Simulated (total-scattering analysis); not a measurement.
# Neighbours and bond angles in liquid Mo

Liquid Mo at 3580 K, in a periodic box of 600 atoms; classical molecular dynamics, SNAP potential (Zuo et al., J. Phys. Chem. A 124, 731 (2020)). The density is 9.04 g/cm³. All curves are averages over 8.0 ps. How it was made: 600 atoms placed at random at 9.37 g/cm³, melted at 3910 K for 8 ps, cooled at 100 K/ps.

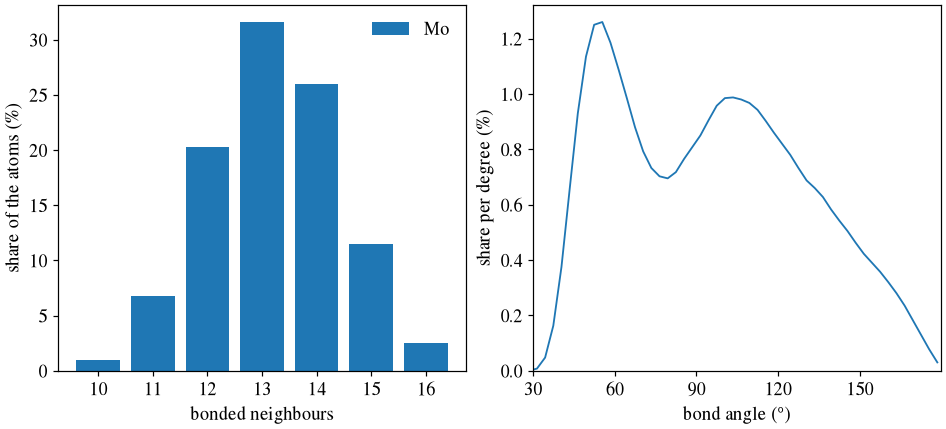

Two atoms count as bonded up to 3.88 Å for Mo–Mo, the first minimum of their pair function. 32 % of the Mo atoms have 13 neighbours (13.20 on average). The angles between two bonds at an atom cluster around 54° and 103°. An angle near 60° belongs to three atoms that are all neighbours of one another, as in dense packings.

Values given without a source come from calculations.

Cost of the run (LAMMPS, dynamics of 13204 steps in all, Mo, 600 atoms): 7.9 min of wall time on 1 thread of Arm Neoverse V1, shared host.
